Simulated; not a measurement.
InP

```
CELL_PARAMETERS angstrom
4.14980 0.00000 0.00000
-2.07490 3.59383 0.00000
0.00000 0.00000 6.77659
ATOMIC_POSITIONS crystal
In 0.33333 0.66667 0.00000
In 0.66667 0.33333 0.50000
P 0.33333 0.66667 0.37500
P 0.66667 0.33333 0.87500
```

Space group P6₃mc; a generated structure, not necessarily the stable one.

Theory: DFT HSE06, spin-orbit coupling, plane waves, PAW.

Core electrons are frozen (PAW), and the valence fields are smoothed inside the atomic spheres.

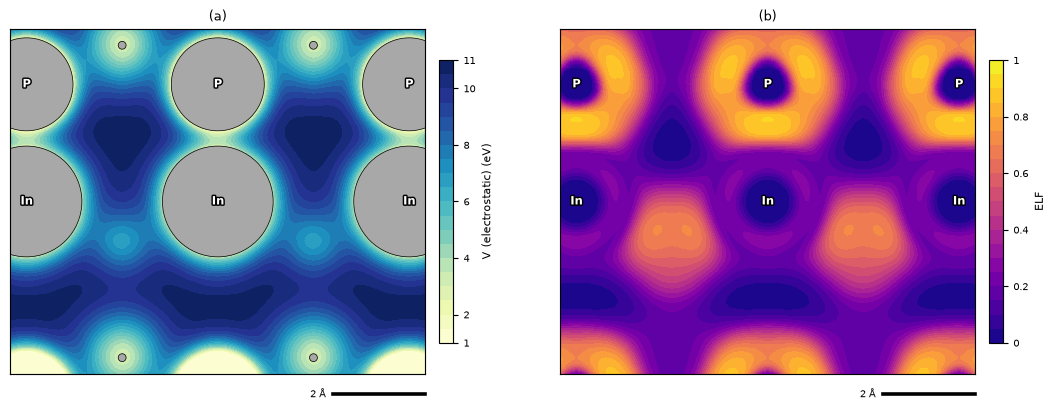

Figure 1. (a) electrostatic potential (local pseudopotential plus Hartree) felt by an electron; (b) electron localisation function on the (100) plane of the conventional cell. Grey discs cover the atomic cores in the potential map.

### Describe what can be read from this map.

The plane passes through In and P nuclei. In–P (2.54 Å): the ELF peaks at about 0.90 in the valence shell of P, 0.8 Å from its nucleus, and is about 0.55 at the midpoint. Outside the cores the potential energy rises away from the atoms and is highest about 2.3 Å from the nearest atoms; its zero is arbitrary.

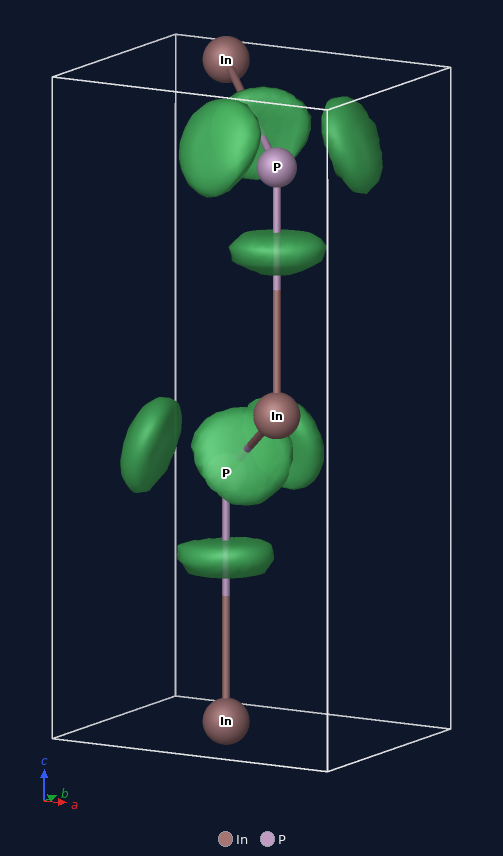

Figure 2. Isosurface of the ELF at 0.85 (green), seen at an oblique angle. Only the valence region is drawn (cores and ρ < 0.01 e/Å³ removed). Sticks mark near contacts.

### What do the ELF domains correspond to?

The ELF exceeds this value in eight lobes of the valence shell of P pointing towards In (polar bonds), counted in one cell of 4 atoms. Regions shared between cells count once.

### Metal or insulator at this level of theory?

It is gapped, with a Kohn–Sham gap of 1.5 eV on the k-point mesh (the band edges may lie off the mesh, which would make the gap smaller).

Timing: the HSE06 single point with spin-orbit coupling behind this (4 atoms in its input) took 4.2 min on 12 threads of AMD EPYC (Zen 3), with a peak memory of 2.8 GiB. Command: `dft run input.yaml --threads 12 --pin off --max-ram 24576MiB --backend cpu --events-out ev --progress --plain --runs-dir out`. The host was shared, so the time is rough. The program was a development build.
